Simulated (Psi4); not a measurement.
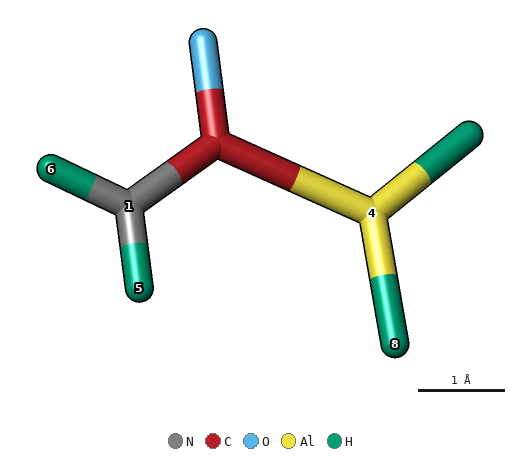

Figure 1. The structure as given in the input (stick view, seen at a tilt; atoms are numbered from 1 in the order of the input). Sticks mark near contacts. Bond lengths as drawn: Al–C 2.01 Å, Al–H 1.58 to 1.59 Å, C–N 1.36 Å, C–O 1.22 Å and H–N 1.00 to 1.01 Å.

**Run report: CH4AlNO, single-point calculation**

System: CH4AlNO, SMILES N[C](=O)[AlH2].
Method: HF/6-311+G**, RHF (Psi4 1.11).

The geometry comes from this level: PBE0-D4/def2-TZVP.

Input file (input.in):
```
memory 1.6 GB

molecule geom {
  N      0.485000     0.783600     1.120300
  C     -0.361200     0.556400     0.082300
  O     -1.264800     1.333400    -0.188100
  Al    -0.166600    -1.082600    -1.070200
  H      1.228100     0.145700     1.341300
  H      0.368500     1.613300     1.684600
  H     -1.194900    -1.277800    -2.250500
  H      0.998000    -2.129000    -0.775700
  units angstrom
  symmetry c1
}

set basis 6-311+G**
set scf_type df
set guess modhuckel

result = energy('hf')
print_variables()
```

Hardware: 1 thread of Intel Xeon @ 2.60GHz (Ice Lake), 24 GiB of memory available, shared host.

Command:
```bash
psi4 -n 1 input.in input.out
```

The program's output:
```
Psi4 1.11 release

   => Loading Basis Set <=

    Name: 6-311+G**
    Role: ORBITAL
    Keyword: BASIS

         ---------------------------------------------------------
                                   SCF
                              RHF Reference
                        1 Threads,   1525 MiB Core
         ---------------------------------------------------------

  ==> Geometry <==

    Molecular point group: c1
    Full point group: C1

    Geometry (in Angstrom), charge = 0, multiplicity = 1:

       Center              X                  Y                   Z               Mass
    ------------   -----------------  -----------------  -----------------  -----------------
         N            0.770680213694     0.672570984927     1.328616287886    14.003074004430
         C           -0.075519786306     0.445370984927     0.290616287886    12.000000000000
         O           -0.979119786306     1.222370984927     0.020216287886    15.994914619570
         AL           0.119080213694    -1.193629015073    -0.861883712114    26.981538530000
         H            1.513780213694     0.034670984927     1.549616287886     1.007825032230
         H            0.654180213694     1.502270984927     1.892916287886     1.007825032230
         H           -0.909219786306    -1.388829015073    -2.042183712114     1.007825032230
         H            1.283680213694    -2.240029015073    -0.567383712114     1.007825032230

  Running in c1 symmetry.

  Rotational constants: A =      0.36007  B =      0.14143  C =      0.10155 [cm^-1]
  Rotational constants: A =  10794.49292  B =   4240.05046  C =   3044.27525 [MHz]
  Nuclear repulsion =  140.231129241373338

  Charge       = 0
  Multiplicity = 1
  Electrons    = 38
  Nalpha       = 19
  Nbeta        = 19

  ==> Algorithm <==

  SCF Algorithm Type is DF.
  DIIS enabled.
  MOM disabled.
  Fractional occupation disabled.
  Guess Type is MODHUCKEL.
  Energy threshold   = 1.00e-06
  Density threshold  = 1.00e-06
  Integral threshold = 1.00e-12

  ==> Primary Basis <==

  Basis Set: 6-311+G**
    Blend: 6-311+G**
    Number of shells: 60
    Number of basis functions: 120
    Number of Cartesian functions: 124
    Spherical Harmonics?: true
    Max angular momentum: 2

   => Loading Basis Set <=

    Name: (6-311+G** AUX)
    Role: JKFIT
    Keyword: DF_BASIS_SCF

  ==> Integral Setup <==

  DFHelper Memory: AOs need 0.066 GiB; user supplied 1.118 GiB.
  SCF_SUBTYPE=INCORE selected. In-core MEM_DF algorithm will be used.
  Using in-core AOs.

  ==> MemDFJK: Density-Fitted J/K Matrices <==

    J tasked:                   Yes
    K tasked:                   Yes
    wK tasked:                   No
    Memory [MiB]:              1144
    Algorithm:                 Core
    Schwarz Cutoff:           1E-12
    Mask sparsity (%):       2.8472
    Fitting Condition:        1E-10

   => Auxiliary Basis Set <=

  Basis Set: (6-311+G** AUX)
    Blend: HEAVY-AUG-CC-PVTZ-JKFIT
    Number of shells: 172
    Number of basis functions: 578
    Number of Cartesian functions: 713
    Spherical Harmonics?: true
    Max angular momentum: 4

  Minimum eigenvalue in the overlap matrix is 5.3438422001E-04.
  Reciprocal condition number of the overlap matrix is 6.2936281024E-05.
    Using symmetric orthogonalization.

  ==> Pre-Iterations <==

   -------------------------------------------------------
    Irrep   Nso     Nmo     Nalpha   Nbeta   Ndocc  Nsocc
   -------------------------------------------------------
     A        120     120      19      19      19       0
   -------------------------------------------------------
    Total     120     120      19      19      19       0
   -------------------------------------------------------

  ==> Iterations <==

                           Total Energy        Delta E     RMS |[F,P]|

   @DF-RHF iter   1:  -410.26671011139319   -4.10267e+02   1.59121e-02 ADIIS/DIIS
   @DF-RHF iter   2:  -411.10756614927533   -8.40856e-01   7.91126e-03 ADIIS/DIIS
   @DF-RHF iter   3:  -411.38614296908787   -2.78577e-01   3.97383e-03 ADIIS/DIIS
   @DF-RHF iter   4:  -411.46633898069013   -8.01960e-02   4.73526e-04 ADIIS/DIIS
   @DF-RHF iter   5:  -411.46828270273738   -1.94372e-03   1.66051e-04 ADIIS/DIIS
   @DF-RHF iter   6:  -411.46863133351758   -3.48631e-04   4.53443e-05 DIIS
   @DF-RHF iter   7:  -411.46867465851403   -4.33250e-05   1.97697e-05 DIIS
   @DF-RHF iter   8:  -411.46868077240339   -6.11389e-06   6.74448e-06 DIIS
   @DF-RHF iter   9:  -411.46868144761623   -6.75213e-07   2.35658e-06 DIIS
   @DF-RHF iter  10:  -411.46868157376923   -1.26153e-07   8.47692e-07 DIIS
  Energy and wave function converged.

  ==> Post-Iterations <==

    Orbital Energies [Eh]
    ---------------------

    Doubly Occupied:

       1A    -58.494141     2A    -20.522480     3A    -15.586120
       4A    -11.327077     5A     -4.906009     6A     -3.221894
       7A     -3.219448     8A     -3.219242     9A     -1.375871
      10A     -1.207787    11A     -0.813324    12A     -0.734651
      13A     -0.652392    14A     -0.586209    15A     -0.561810
      16A     -0.519418    17A     -0.444143    18A     -0.410930
      19A     -0.378989

    Virtual:

      20A      0.013861    21A      0.049962    22A      0.058452
      23A      0.073233    24A      0.080745    25A      0.099995
      26A      0.125810    27A      0.130985    28A      0.133712
      29A      0.168660    30A      0.181813    31A      0.188057
      32A      0.192421    33A      0.199213    34A      0.220971
      35A      0.227024    36A      0.272700    37A      0.282263
      38A      0.297975    39A      0.322860    40A      0.339681
      41A      0.374600    42A      0.374760    43A      0.389933
      44A      0.399844    45A      0.455939    46A      0.486361
      47A      0.524565    48A      0.524786    49A      0.578709
      50A      0.625233    51A      0.647409    52A      0.678864
      53A      0.719933    54A      0.813908    55A      0.817901
      56A      0.845414    57A      0.864964    58A      0.897439
      59A      0.936318    60A      0.941570    61A      0.955105
      62A      1.007384    63A      1.020521    64A      1.034856
      65A      1.039203    66A      1.086029    67A      1.216888
      68A      1.377227    69A      1.378026    70A      1.400296
      71A      1.415756    72A      1.473112    73A      1.484671
      74A      1.657577    75A      1.694842    76A      1.720863
      77A      1.735244    78A      1.784464    79A      1.826436
      80A      1.874585    81A      1.930535    82A      1.982300
      83A      2.038027    84A      2.079305    85A      2.171742
      86A      2.205430    87A      2.346203    88A      2.399403
      89A      2.582785    90A      2.697161    91A      2.762194
      92A      2.859347    93A      2.902428    94A      3.028251
      95A      3.045170    96A      3.120691    97A      3.183535
      98A      3.299852    99A      3.302557   100A      3.349887
     101A      3.462366   102A      3.505376   103A      3.766926
     104A      3.838233   105A      4.016388   106A      4.319753
     107A      4.327406   108A      4.873459   109A      5.241323
     110A      5.335352   111A      5.618147   112A      5.723480
     113A      6.299918   114A      8.717999   115A      8.971978
     116A      8.986239   117A     24.975014   118A     37.035825
     119A     51.688645   120A    123.026622

    Final Occupation by Irrep:
              A
    DOCC [    19 ]
    NA   [    19 ]
    NB   [    19 ]

  @DF-RHF Final Energy:  -411.46868157376923

   => Energetics <=

    Nuclear Repulsion Energy =            140.2311292413733383
    One-Electron Energy =                -847.0356714311205906
    Two-Electron Energy =                 295.3358606159780493
    Total Energy =                       -411.4686815737692314

Computation Completed

Properties will be evaluated at   0.000000,   0.000000,   0.000000 [a0]

Properties computed using the SCF density matrix

 Multipole Moments:

 ------------------------------------------------------------------------------------
     Multipole            Electronic (a.u.)      Nuclear  (a.u.)        Total (a.u.)
 ------------------------------------------------------------------------------------

 L = 1.  Multiply by 2.5417464519 to convert [e a0] to [Debye]
 Dipole X            :         -1.0640235            2.2660615            1.2020381
 Dipole Y            :          0.0636124           -0.8501926           -0.7865803
 Dipole Z            :         -1.0144948            1.5764453            0.5619505
 Magnitude           :                                                    1.5425279

 ------------------------------------------------------------------------------------

	total time  =          2 seconds =       0.03 minutes

  Variable Map:
  ----------------------------------------------------------------------------
  "CURRENT ENERGY"           =>    -411.468681573769
  "CURRENT REFERENCE ENERGY" =>    -411.468681573769
  "DD SOLVATION ENERGY"      =>       0.000000000000
  "HF KINETIC ENERGY"        =>     411.260723378780
  "HF POTENTIAL ENERGY"      =>    -822.729404952549
  "HF TOTAL ENERGY"          =>    -411.468681573769
  "HF VIRIAL RATIO"          =>       2.000505660237
  "NUCLEAR REPULSION ENERGY" =>     140.231129241373
  "ONE-ELECTRON ENERGY"      =>    -847.035671431121
  "PCM POLARIZATION ENERGY"  =>       0.000000000000
  "PE ENERGY"                =>       0.000000000000
  "SCF ITERATION ENERGY"     =>    -411.468681573769
  "SCF ITERATIONS"           =>      10.000000000000
  "SCF TOTAL ENERGY"         =>    -411.468681573769
  "TWO-ELECTRON ENERGY"      =>     295.335860615978

  Array Variable Map:
  ----------------------------------------------------------------------------
  "CURRENT DIPOLE"           =>       1.202038069558 ... 0.561950484501 1 by 3
  "SCF DIPOLE"               =>       1.202038069558 ... 0.561950484501 1 by 3
  "SCF TOTAL ENERGIES"       =>    -410.266710111393 ... -411.468681573769 1 by 10

    Psi4 run time: 0:00:01.79
```

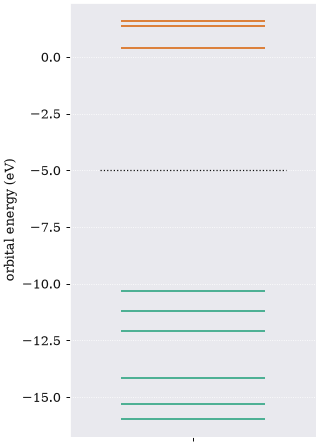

Figure 2. Orbital energies near the frontier; the dotted line parts filled from empty levels, and levels within 0.02 eV of each other stand side by side. Highest filled −10.31 eV, lowest empty 0.38 eV, 10.69 eV apart.

Summary:

| quantity | value |
| --- | --- |
| outcome | converged |
| total energy | −411.468682 hartree |
| basis functions | 120 |
| HOMO | −10.31 eV |
| LUMO | 0.38 eV |
| dipole moment | 3.92 D |
| wall time | 2.9 s |
| peak memory | 0.25 GiB |
